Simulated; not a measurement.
**Molecular dynamics of C2H4S2 (part 1 of 4)**

The run: molecular dynamics of C2H4S2, SMILES SC1CS1. Method and program: RKS PBE0-D4/def2-SVP.

It belongs to a series of runs on one base structure; here: dynamics from the start. Figures and captions count atoms from 1; the log counts them from 0 in places.

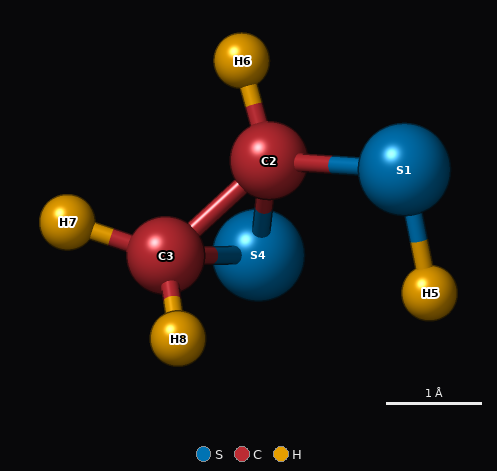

*The starting structure (ball-and-stick view, seen at a tilt; atoms are numbered from 1 in the order of the input).*

Bond lengths as drawn: C–C 1.48 Å, C–H 1.10 Å, C–S 1.79 to 1.81 Å and H–S 1.35 Å.

**Input file**
```yaml
crystal:
  periodic: [false, false, false]
  atoms:
    - { symbol: S, position_ang: [-0.185939, 1.838221, -0.602854] }
    - { symbol: C, position_ang: [-0.471995, 0.315012, 0.296884] }
    - { symbol: C, position_ang: [0.508164, -0.791228, 0.329132] }
    - { symbol: S, position_ang: [-1.035921, -1.188708, -0.537572] }
    - { symbol: H, position_ang: [0.201474, 1.237083, -1.749386] }
    - { symbol: H, position_ang: [-0.998301, 0.544029, 1.231349] }
    - { symbol: H, position_ang: [0.674716, -1.3164, 1.276594] }
    - { symbol: H, position_ang: [1.400001, -0.694908, -0.299847] }
basis:
  gaussian: { orbitals: def2-SVP }
hamiltonian:
  xc: pbe0
  dispersion: d4
md:
  timestep: 0.25
  n_steps: 100
  ensemble: nvt_langevin
  temperature: 1000.0
  initial_velocities: maxwell_boltzmann
  seed: 839172
  friction: 0.02
```

Command:
```bash
dft run input.yaml --threads 1 --pin off --max-ram 2048MiB --backend cpu --events-out ev --progress --plain --runs-dir out
```

**What the program printed**
```
Engine: dft, aarch64-unknown-linux-gnu
Functional definition: PBE0
  parameter a = 0.25
  parameter kappa = 0.804
  parameter beta = 0.06672455060314922
  exchange = (1 - a)*pbe_x(kappa = kappa, mu = beta*pi^2/3) + a*exact_x
  correlation = pbe_c(beta = beta)
898 factors; integrals over basis functions are off by at most 2.6e-4 eV
mean field evaluation 1: about -23787.6045 eV, gradient 3.5e1 eV
mean field evaluation 2: about -23783.8939 eV, gradient 5.1e1 eV
mean field evaluation 4: about -23790.7016 eV, gradient 1.9e0 eV
mean field evaluation 8: about -23790.7342 eV, gradient 2.8e-2 eV
mean field -23790.73418278 eV, -874.2933552785 hartree, gradient 2.6e-5 eV, S^2 0.000000; 0 other end points of the search recorded, 0 dependent functions left out
the calculation of the forces begins
reference -23790.73420312 eV, -874.2933560260 hartree; 24, 24 occupied and 60, 60 virtual orbitals, 898 factors
md step     0: t =     0.00 fs  T =   875.0 K  F+E_penalty+E_count = -23790.89797914 eV  E_kin = 0.904820 eV  (26 SCF iters)
these checks for a lower state are left out or cut short: starts, cluster_reference, orbital_swaps, neighbouring_geometries, increment
898 factors; integrals over basis functions are off by at most 2.7e-4 eV
mean field evaluation 16: about -23790.7044 eV, gradient 7.5e-1 eV
mean field -23790.72963702 eV, -874.2931882249 hartree, gradient 1.7e-5 eV, S^2 0.000000; 0 other end points of the search recorded, 0 dependent functions left out
the calculation of the forces begins
reference -23790.72965738 eV, -874.2931889731 hartree; 24, 24 occupied and 60, 60 virtual orbitals, 898 factors
md step     1: t =     0.25 fs  T =   927.6 K  F+E_penalty+E_count = -23790.89338738 eV  E_kin = 0.959171 eV  (29 SCF iters)
[... from here on the SCF iterations and repeated set-up lines of each step are left out, up to the last step ...]
md step     2: t =     0.50 fs  T =   955.4 K  F+E_penalty+E_count = -23790.87955018 eV  E_kin = 0.987921 eV  (29 SCF iters)
md step     3: t =     0.75 fs  T =   942.3 K  F+E_penalty+E_count = -23790.85735760 eV  E_kin = 0.974438 eV  (30 SCF iters)
md step     4: t =     1.00 fs  T =   942.3 K  F+E_penalty+E_count = -23790.82888384 eV  E_kin = 0.974449 eV  (30 SCF iters)
md step     5: t =     1.25 fs  T =   887.6 K  F+E_penalty+E_count = -23790.79536823 eV  E_kin = 0.917814 eV  (30 SCF iters)
md step     6: t =     1.50 fs  T =   862.0 K  F+E_penalty+E_count = -23790.76058560 eV  E_kin = 0.891399 eV  (30 SCF iters)
md step     7: t =     1.75 fs  T =   819.7 K  F+E_penalty+E_count = -23790.72883567 eV  E_kin = 0.847617 eV  (25 SCF iters)
md step     8: t =     2.00 fs  T =   809.2 K  F+E_penalty+E_count = -23790.69827165 eV  E_kin = 0.836753 eV  (25 SCF iters)
md step     9: t =     2.25 fs  T =   735.2 K  F+E_penalty+E_count = -23790.66916055 eV  E_kin = 0.760236 eV  (25 SCF iters)
md step    10: t =     2.50 fs  T =   740.6 K  F+E_penalty+E_count = -23790.64368929 eV  E_kin = 0.765824 eV  (24 SCF iters)
md step    11: t =     2.75 fs  T =   677.9 K  F+E_penalty+E_count = -23790.62523448 eV  E_kin = 0.701008 eV  (24 SCF iters)
md step    12: t =     3.00 fs  T =   659.7 K  F+E_penalty+E_count = -23790.61242680 eV  E_kin = 0.682139 eV  (24 SCF iters)
md step    13: t =     3.25 fs  T =   651.5 K  F+E_penalty+E_count = -23790.60292275 eV  E_kin = 0.673713 eV  (25 SCF iters)
md step    14: t =     3.50 fs  T =   724.9 K  F+E_penalty+E_count = -23790.59850948 eV  E_kin = 0.749653 eV  (25 SCF iters)
md step    15: t =     3.75 fs  T =   692.5 K  F+E_penalty+E_count = -23790.59779322 eV  E_kin = 0.716103 eV  (25 SCF iters)
md step    16: t =     4.00 fs  T =   720.9 K  F+E_penalty+E_count = -23790.59806090 eV  E_kin = 0.745470 eV  (25 SCF iters)
md step    17: t =     4.25 fs  T =   715.5 K  F+E_penalty+E_count = -23790.59914408 eV  E_kin = 0.739913 eV  (26 SCF iters)
md step    18: t =     4.50 fs  T =   707.6 K  F+E_penalty+E_count = -23790.60119299 eV  E_kin = 0.731682 eV  (26 SCF iters)
md step    19: t =     4.75 fs  T =   696.3 K  F+E_penalty+E_count = -23790.60241134 eV  E_kin = 0.720026 eV  (27 SCF iters)
md step    20: t =     5.00 fs  T =   717.1 K  F+E_penalty+E_count = -23790.60259982 eV  E_kin = 0.741510 eV  (25 SCF iters)
md step    21: t =     5.25 fs  T =   667.4 K  F+E_penalty+E_count = -23790.59988380 eV  E_kin = 0.690112 eV  (25 SCF iters)
md step    22: t =     5.50 fs  T =   632.4 K  F+E_penalty+E_count = -23790.59202315 eV  E_kin = 0.653978 eV  (25 SCF iters)
md step    23: t =     5.75 fs  T =   599.1 K  F+E_penalty+E_count = -23790.57825868 eV  E_kin = 0.619567 eV  (31 SCF iters)
md step    24: t =     6.00 fs  T =   665.6 K  F+E_penalty+E_count = -23790.55836020 eV  E_kin = 0.688283 eV  (31 SCF iters)
md step    25: t =     6.25 fs  T =   665.7 K  F+E_penalty+E_count = -23790.53196420 eV  E_kin = 0.688361 eV  (31 SCF iters)
md step    26: t =     6.50 fs  T =   655.7 K  F+E_penalty+E_count = -23790.50010031 eV  E_kin = 0.678020 eV  (31 SCF iters)
md step    27: t =     6.75 fs  T =   644.8 K  F+E_penalty+E_count = -23790.46394285 eV  E_kin = 0.666724 eV  (25 SCF iters)
md step    28: t =     7.00 fs  T =   607.2 K  F+E_penalty+E_count = -23790.42569323 eV  E_kin = 0.627874 eV  (25 SCF iters)
md step    29: t =     7.25 fs  T =   636.0 K  F+E_penalty+E_count = -23790.38849042 eV  E_kin = 0.657717 eV  (24 SCF iters)
md step    30: t =     7.50 fs  T =   636.8 K  F+E_penalty+E_count = -23790.35148628 eV  E_kin = 0.658469 eV  (25 SCF iters)
md step    31: t =     7.75 fs  T =   603.5 K  F+E_penalty+E_count = -23790.31953088 eV  E_kin = 0.624062 eV  (24 SCF iters)
md step    32: t =     8.00 fs  T =   594.0 K  F+E_penalty+E_count = -23790.29694588 eV  E_kin = 0.614246 eV  (24 SCF iters)
md step    33: t =     8.25 fs  T =   589.3 K  F+E_penalty+E_count = -23790.28210100 eV  E_kin = 0.609340 eV  (24 SCF iters)
md step    34: t =     8.50 fs  T =   556.3 K  F+E_penalty+E_count = -23790.27773922 eV  E_kin = 0.575214 eV  (24 SCF iters)
md step    35: t =     8.75 fs  T =   583.6 K  F+E_penalty+E_count = -23790.28701971 eV  E_kin = 0.603522 eV  (24 SCF iters)
md step    36: t =     9.00 fs  T =   624.0 K  F+E_penalty+E_count = -23790.30849923 eV  E_kin = 0.645306 eV  (24 SCF iters)
md step    37: t =     9.25 fs  T =   602.6 K  F+E_penalty+E_count = -23790.33838547 eV  E_kin = 0.623161 eV  (25 SCF iters)
md step    38: t =     9.50 fs  T =   626.2 K  F+E_penalty+E_count = -23790.37311245 eV  E_kin = 0.647510 eV  (25 SCF iters)
md step    39: t =     9.75 fs  T =   675.5 K  F+E_penalty+E_count = -23790.40982660 eV  E_kin = 0.698562 eV  (25 SCF iters)
md step    40: t =    10.00 fs  T =   699.6 K  F+E_penalty+E_count = -23790.44628718 eV  E_kin = 0.723467 eV  (27 SCF iters)
md step    41: t =    10.25 fs  T =   724.6 K  F+E_penalty+E_count = -23790.48001086 eV  E_kin = 0.749299 eV  (25 SCF iters)
md step    42: t =    10.50 fs  T =   761.2 K  F+E_penalty+E_count = -23790.50936350 eV  E_kin = 0.787161 eV  (31 SCF iters)
md step    43: t =    10.75 fs  T =   756.1 K  F+E_penalty+E_count = -23790.53310425 eV  E_kin = 0.781862 eV  (31 SCF iters)
md step    44: t =    11.00 fs  T =   785.3 K  F+E_penalty+E_count = -23790.54993805 eV  E_kin = 0.812024 eV  (31 SCF iters)
md step    45: t =    11.25 fs  T =   781.3 K  F+E_penalty+E_count = -23790.55982412 eV  E_kin = 0.807898 eV  (31 SCF iters)
md step    46: t =    11.50 fs  T =   779.0 K  F+E_penalty+E_count = -23790.56375605 eV  E_kin = 0.805497 eV  (31 SCF iters)
md step    47: t =    11.75 fs  T =   772.4 K  F+E_penalty+E_count = -23790.56136297 eV  E_kin = 0.798754 eV  (31 SCF iters)
md step    48: t =    12.00 fs  T =   767.0 K  F+E_penalty+E_count = -23790.55398336 eV  E_kin = 0.793149 eV  (31 SCF iters)
md step    49: t =    12.25 fs  T =   751.1 K  F+E_penalty+E_count = -23790.54337751 eV  E_kin = 0.776650 eV  (25 SCF iters)
md step    50: t =    12.50 fs  T =   722.2 K  F+E_penalty+E_count = -23790.53102656 eV  E_kin = 0.746849 eV  (25 SCF iters)
md step    51: t =    12.75 fs  T =   743.9 K  F+E_penalty+E_count = -23790.51795854 eV  E_kin = 0.769292 eV  (25 SCF iters)
md step    52: t =    13.00 fs  T =   730.6 K  F+E_penalty+E_count = -23790.50524031 eV  E_kin = 0.755538 eV  (25 SCF iters)
md step    53: t =    13.25 fs  T =   703.9 K  F+E_penalty+E_count = -23790.49433127 eV  E_kin = 0.727907 eV  (24 SCF iters)
md step    54: t =    13.50 fs  T =   660.8 K  F+E_penalty+E_count = -23790.48598311 eV  E_kin = 0.683297 eV  (24 SCF iters)
md step    55: t =    13.75 fs  T =   647.9 K  F+E_penalty+E_count = -23790.48390149 eV  E_kin = 0.669985 eV  (24 SCF iters)
md step    56: t =    14.00 fs  T =   721.3 K  F+E_penalty+E_count = -23790.48509653 eV  E_kin = 0.745837 eV  (25 SCF iters)
md step    57: t =    14.25 fs  T =   712.5 K  F+E_penalty+E_count = -23790.48673537 eV  E_kin = 0.736743 eV  (25 SCF iters)
md step    58: t =    14.50 fs  T =   768.5 K  F+E_penalty+E_count = -23790.49149324 eV  E_kin = 0.794686 eV  (24 SCF iters)
md step    59: t =    14.75 fs  T =   746.4 K  F+E_penalty+E_count = -23790.49934030 eV  E_kin = 0.771861 eV  (25 SCF iters)
md step    60: t =    15.00 fs  T =   796.6 K  F+E_penalty+E_count = -23790.50897494 eV  E_kin = 0.823793 eV  (25 SCF iters)
md step    61: t =    15.25 fs  T =   798.5 K  F+E_penalty+E_count = -23790.52087913 eV  E_kin = 0.825754 eV  (27 SCF iters)
md step    62: t =    15.50 fs  T =   866.3 K  F+E_penalty+E_count = -23790.53513388 eV  E_kin = 0.895874 eV  (25 SCF iters)
md step    63: t =    15.75 fs  T =   875.9 K  F+E_penalty+E_count = -23790.55001674 eV  E_kin = 0.905797 eV  (25 SCF iters)
md step    64: t =    16.00 fs  T =   833.2 K  F+E_penalty+E_count = -23790.56279918 eV  E_kin = 0.861576 eV  (25 SCF iters)
md step    65: t =    16.25 fs  T =   847.3 K  F+E_penalty+E_count = -23790.57208328 eV  E_kin = 0.876146 eV  (31 SCF iters)
md step    66: t =    16.50 fs  T =   773.6 K  F+E_penalty+E_count = -23790.57699340 eV  E_kin = 0.799917 eV  (31 SCF iters)
md step    67: t =    16.75 fs  T =   719.7 K  F+E_penalty+E_count = -23790.57700419 eV  E_kin = 0.744267 eV  (31 SCF iters)
md step    68: t =    17.00 fs  T =   819.2 K  F+E_penalty+E_count = -23790.57193553 eV  E_kin = 0.847166 eV  (31 SCF iters)
md step    69: t =    17.25 fs  T =   771.3 K  F+E_penalty+E_count = -23790.56053863 eV  E_kin = 0.797619 eV  (31 SCF iters)
md step    70: t =    17.50 fs  T =   763.3 K  F+E_penalty+E_count = -23790.54334696 eV  E_kin = 0.789327 eV  (31 SCF iters)
md step    71: t =    17.75 fs  T =   730.3 K  F+E_penalty+E_count = -23790.51963038 eV  E_kin = 0.755178 eV  (31 SCF iters)
md step    72: t =    18.00 fs  T =   725.1 K  F+E_penalty+E_count = -23790.48985189 eV  E_kin = 0.749802 eV  (31 SCF iters)
md step    73: t =    18.25 fs  T =   691.7 K  F+E_penalty+E_count = -23790.45772891 eV  E_kin = 0.715298 eV  (30 SCF iters)
md step    74: t =    18.50 fs  T =   686.7 K  F+E_penalty+E_count = -23790.42478089 eV  E_kin = 0.710130 eV  (25 SCF iters)
md step    75: t =    18.75 fs  T =   681.8 K  F+E_penalty+E_count = -23790.39338824 eV  E_kin = 0.704987 eV  (25 SCF iters)
md step    76: t =    19.00 fs  T =   645.9 K  F+E_penalty+E_count = -23790.36565584 eV  E_kin = 0.667935 eV  (25 SCF iters)
md step    77: t =    19.25 fs  T =   617.0 K  F+E_penalty+E_count = -23790.34685325 eV  E_kin = 0.638034 eV  (25 SCF iters)
md step    78: t =    19.50 fs  T =   618.5 K  F+E_penalty+E_count = -23790.33897582 eV  E_kin = 0.639581 eV  (24 SCF iters)
md step    79: t =    19.75 fs  T =   629.5 K  F+E_penalty+E_count = -23790.34039275 eV  E_kin = 0.650944 eV  (25 SCF iters)
md step    80: t =    20.00 fs  T =   669.5 K  F+E_penalty+E_count = -23790.34734146 eV  E_kin = 0.692272 eV  (25 SCF iters)
md step    81: t =    20.25 fs  T =   636.6 K  F+E_penalty+E_count = -23790.35739768 eV  E_kin = 0.658311 eV  (27 SCF iters)
md step    82: t =    20.50 fs  T =   658.3 K  F+E_penalty+E_count = -23790.37215497 eV  E_kin = 0.680689 eV  (25 SCF iters)
md step    83: t =    20.75 fs  T =   655.5 K  F+E_penalty+E_count = -23790.38868187 eV  E_kin = 0.677841 eV  (25 SCF iters)
md step    84: t =    21.00 fs  T =   714.2 K  F+E_penalty+E_count = -23790.40510907 eV  E_kin = 0.738569 eV  (25 SCF iters)
md step    85: t =    21.25 fs  T =   753.9 K  F+E_penalty+E_count = -23790.42008153 eV  E_kin = 0.779629 eV  (31 SCF iters)
md step    86: t =    21.50 fs  T =   826.2 K  F+E_penalty+E_count = -23790.43132879 eV  E_kin = 0.854385 eV  (31 SCF iters)
md step    87: t =    21.75 fs  T =   846.0 K  F+E_penalty+E_count = -23790.43872322 eV  E_kin = 0.874825 eV  (31 SCF iters)
md step    88: t =    22.00 fs  T =   872.4 K  F+E_penalty+E_count = -23790.44244246 eV  E_kin = 0.902156 eV  (31 SCF iters)
md step    89: t =    22.25 fs  T =   888.5 K  F+E_penalty+E_count = -23790.44029530 eV  E_kin = 0.918784 eV  (31 SCF iters)
md step    90: t =    22.50 fs  T =   865.9 K  F+E_penalty+E_count = -23790.43127067 eV  E_kin = 0.895394 eV  (31 SCF iters)
md step    91: t =    22.75 fs  T =   831.0 K  F+E_penalty+E_count = -23790.41881236 eV  E_kin = 0.859290 eV  (31 SCF iters)
md step    92: t =    23.00 fs  T =   760.6 K  F+E_penalty+E_count = -23790.40537936 eV  E_kin = 0.786475 eV  (31 SCF iters)
md step    93: t =    23.25 fs  T =   741.9 K  F+E_penalty+E_count = -23790.39241013 eV  E_kin = 0.767212 eV  (25 SCF iters)
md step    94: t =    23.50 fs  T =   661.1 K  F+E_penalty+E_count = -23790.38137029 eV  E_kin = 0.683614 eV  (25 SCF iters)
md step    95: t =    23.75 fs  T =   583.2 K  F+E_penalty+E_count = -23790.37433098 eV  E_kin = 0.603052 eV  (25 SCF iters)
md step    96: t =    24.00 fs  T =   540.0 K  F+E_penalty+E_count = -23790.37140094 eV  E_kin = 0.558389 eV  (25 SCF iters)
md step    97: t =    24.25 fs  T =   538.2 K  F+E_penalty+E_count = -23790.37151859 eV  E_kin = 0.556508 eV  (25 SCF iters)
md step    98: t =    24.50 fs  T =   504.8 K  F+E_penalty+E_count = -23790.37635928 eV  E_kin = 0.522023 eV  (25 SCF iters)
md step    99: t =    24.75 fs  T =   502.2 K  F+E_penalty+E_count = -23790.38570082 eV  E_kin = 0.519348 eV  (25 SCF iters)
these checks for a lower state are left out or cut short: starts, cluster_reference, orbital_swaps, neighbouring_geometries, increment
898 factors; integrals over basis functions are off by at most 3.3e-4 eV
mean field -23790.23783720 eV, -874.2751149148 hartree, gradient 1.3e-5 eV, S^2 0.000000; 0 other end points of the search recorded, 0 dependent functions left out
the calculation of the forces begins
reference -23790.23785813 eV, -874.2751156839 hartree; 24, 24 occupied and 60, 60 virtual orbitals, 898 factors
898 factors; integrals over basis functions are off by at most 3.3e-4 eV
mean field -23790.23783720 eV, -874.2751149148 hartree, gradient 1.3e-5 eV, S^2 0.000000; 1 other end points of the search recorded, 0 dependent functions left out
the calculation of the forces begins
reference -23790.23785813 eV, -874.2751156839 hartree; 24, 24 occupied and 60, 60 virtual orbitals, 898 factors
md step   100: t =    25.00 fs  T =   576.1 K  F+E_penalty+E_count = -23790.39727043 eV  E_kin = 0.595689 eV  (28 SCF iters)
```

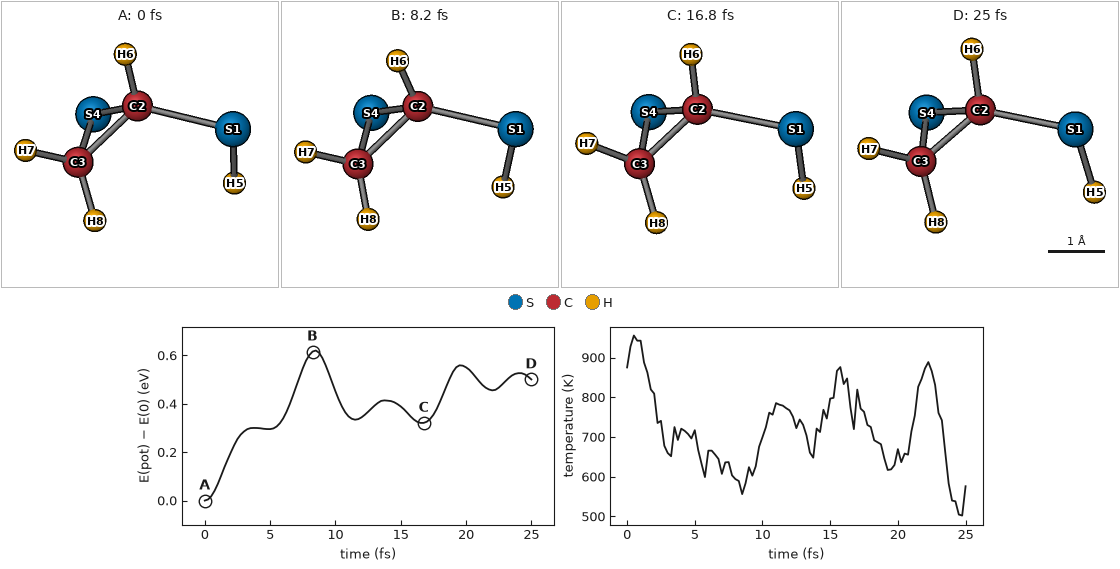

*Frames of the molecular dynamics (ball-and-stick, seen at a tilt) above the curves, on which the letters mark them.*

The trajectory kept here has 101 frames over 25 fs. The temperature starts at 875 K, ranges from 502 to 955 K and averages 719 K over the second half. The potential energy ends 0.501 eV above its first value. After an unweighted best fit of the last frame on the first, the root-mean-square displacement is 0.22 Å, and H5 has moved furthest (0.39 Å).

```
Total energy: -23790.39729136 eV, -874.2809747469 hartree
Atom 0 at     0.054676     1.866991    -0.499022 Å, force    -0.827530     0.381073     0.983175 eV/Å
Atom 1 at    -0.370496     0.241562     0.151871 Å, force    -2.317325     1.686853     1.208168 eV/Å
Atom 2 at     0.495757    -0.886584     0.182040 Å, force     1.000771    -2.246569    -0.498689 eV/Å
Atom 3 at    -1.169208    -1.263517    -0.566130 Å, force     0.729245     0.505696    -0.329667 eV/Å
Atom 4 at     0.625343     1.700351    -1.677969 Å, force     0.339261    -0.776494    -0.772063 eV/Å
Atom 5 at    -1.056284     0.476233     1.058481 Å, force     1.643787    -0.201626    -1.111792 eV/Å
Atom 6 at     0.685843    -1.453989     1.129761 Å, force     0.102110     0.551608    -0.704075 eV/Å
Atom 7 at     1.293090    -0.935970    -0.627513 Å, force    -0.670320     0.099459     1.224942 eV/Å
Dipole moment:     0.326313    -0.035167     0.078259 e Å
```

**Trajectory as extended XYZ (Å, eV, eV/Å), 91 of the 101 frames kept, from step=0 to step=100**
```
8
Properties=species:S:1:pos:R:3:forces:R:3 step=0 time_fs=0.0 energy=-23790.89798 temperature=875.0
S    -0.1859    1.8382   -0.6029   -0.0015   0.0016   0.0002
C    -0.4720    0.3150    0.2969   -0.0034   0.0098   0.0072
C     0.5082   -0.7912    0.3291    0.0033  -0.0072   0.0001
S    -1.0359   -1.1887   -0.5376   -0.0031  -0.0070  -0.0030
H     0.2015    1.2371   -1.7494    0.0008   0.0025   0.0017
H    -0.9983    0.5440    1.2313    0.0016   0.0009  -0.0066
H     0.6747   -1.3164    1.2766    0.0027   0.0023   0.0006
H     1.4000   -0.6949   -0.2998   -0.0004  -0.0029  -0.0002
8
Properties=species:S:1:pos:R:3:forces:R:3 step=1 time_fs=0.2 energy=-23790.89339 temperature=927.6
S    -0.1846    1.8397   -0.6019   -0.0668   0.0368   0.1769
C    -0.4711    0.3152    0.2966    0.0067  -0.0334   0.0601
C     0.5083   -0.7912    0.3283    0.1706  -0.2253   0.2400
S    -1.0382   -1.1894   -0.5391    0.0658   0.0372   0.0265
H     0.1984    1.2317   -1.7377    0.0602  -0.0597  -0.1772
H    -0.9896    0.5328    1.2384   -0.0221   0.0532  -0.0425
H     0.6744   -1.3215    1.2871   -0.0630   0.1949  -0.3458
H     1.4095   -0.7007   -0.2964   -0.1514  -0.0036   0.0620
8
Properties=species:S:1:pos:R:3:forces:R:3 step=2 time_fs=0.5 energy=-23790.87955 temperature=955.4
S    -0.1834    1.8411   -0.6009   -0.1351   0.0830   0.3638
C    -0.4700    0.3154    0.2963    0.0045  -0.0778   0.1410
C     0.5086   -0.7912    0.3275    0.3460  -0.4304   0.4399
S    -1.0405   -1.1901   -0.5406    0.1363   0.0799   0.0561
H     0.1955    1.2268   -1.7259    0.1226  -0.1309  -0.3652
H    -0.9809    0.5206    1.2463   -0.0340   0.1063  -0.1034
H     0.6744   -1.3267    1.2974   -0.1236   0.3719  -0.6628
H     1.4196   -0.7072   -0.2932   -0.3166  -0.0020   0.1306
```

The PBE0-D4/def2-SVP dynamics run behind this (8 atoms in its input) took 5.3 min of wall time on one thread of Arm Neoverse V1, with a peak memory of 0.16 GiB. The host was shared, so the time is rough. The program was a development build.
